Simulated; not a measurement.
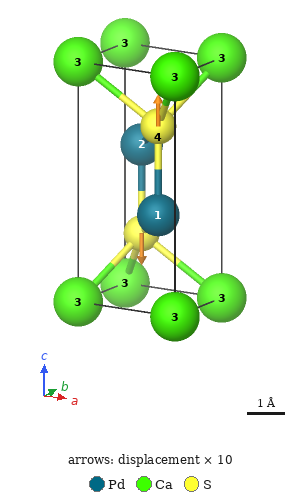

A relaxation of solid CaPd₂S₂ (a generated structure, set up in P-3m1). The starting structure is drawn; orange arrows show the displacements (the part carried along by the change of the cell is left out), magnified 10 times.

The picture is a ball-and-stick view of the cell of the calculation, reduced to other axes, seen slightly off an axis. Lengths and directions refer to the drawn axes.

The start is a swapped structure.

Level of theory: DFT, PAW plane waves, r2SCAN+U.

The input:
```yaml
crystal:
  lattice:
    - [2.00258945, 3.46858689, 0.0]
    - [-2.00258945, 3.46858689, 0.0]
    - [0.0, 0.0, 6.63090953]
  atoms:
    - { symbol: Pd, position: [0.3333, 0.3334, 0.37649] }
    - { symbol: Pd, position: [0.6667, 0.6666, 0.62351] }
    - { symbol: Ca, position: [0.0, 0.0, 0.0] }
    - { symbol: S, position: [0.3333, 0.3334, 0.7463] }
    - { symbol: S, position: [0.6667, 0.6666, 0.2537] }
  symmetry: { tolerance: 0.0003 }
kpoints:
  mp_grid: { grid: [8, 8, 5], shift: [0, 0, 0] }
magnetization:
  spin_polarized: false
scf:
  occupations: { method: gaussian, width: 0.0766 }
  lower_state_search: "off"
hamiltonian:
  pseudopotentials: { kind: paw }
  xc: r2scan
  hubbard:
    projectors: all-electron-ortho-atomic
    sites: [{ species: Pd, l: d, u_eff: 3.38 }]
basis:
  ecutwfc: 500
  fft_grid_basis: typed
relax:
  max_steps: 80
  cell: { p_target: 0.0 }
  f_tol: 0.03
output:
  forces: true
  stress: true
  eigenvalues: true
  bader: true
  populations: true
  elf: true
  write_potential: true
  volumetric_format: npy
  dos:
    e_range: [-12, 8]
    de: 0.05
    projected: { site_lists: { Ca: [Ca], Pd: [Pd], S: [S] } }
  write_density: true
checkpoint:
  read: saved_state
```

Launched with:
```bash
dft run input.yaml --threads 2 --pin off --max-ram 2560MiB --backend cpu --events-out ev --progress --plain --runs-dir out
```

Question: What did the optimiser do to the structure, and how much energy did it gain?

Answer: The largest moves relative to the cell, 0.089 Å, are those of S4 and S5. S5 goes along −c. By element the largest moves are S 0.089 Å, Pd 0.005 Å. Ca stays in place. The drawn cell changes as follows: a = b 4.005 → 3.974 Å (−0.8 %), c 6.631 → 6.747 Å (+1.7 %); the volume changes by +0.2 %. Among the contacts that change: Pd1–S4 2.452 → 2.579 Å, Ca3–S4 2.860 → 2.810 Å, Pd1–S5 2.452 → 2.473 Å. Among the angles between lasting bonds that change: S5–Pd1–S5 109.5° → 106.9°, S4–Pd1–S5 109.4° → 111.9°. The space group stays P-3m1 (No. 164). After 6 accepted moves (8 points after the start) the energy has fallen by 14.4 meV per atom. The largest force component goes from 0.73 to 0.0099 eV/Å. Pressure: 1.56 GPa at the start and −0.01 GPa at the end. The line search rejected the trial step at point 4 of the run, counted from 0. At 1 point the geometry stayed and the basis and grid were re-selected for the new cell (energy shift of 0.1 meV per atom at most each time). The run took 3.6 min on 2 threads of Arm Neoverse N1 (shared host), peak memory 0.8 GiB.
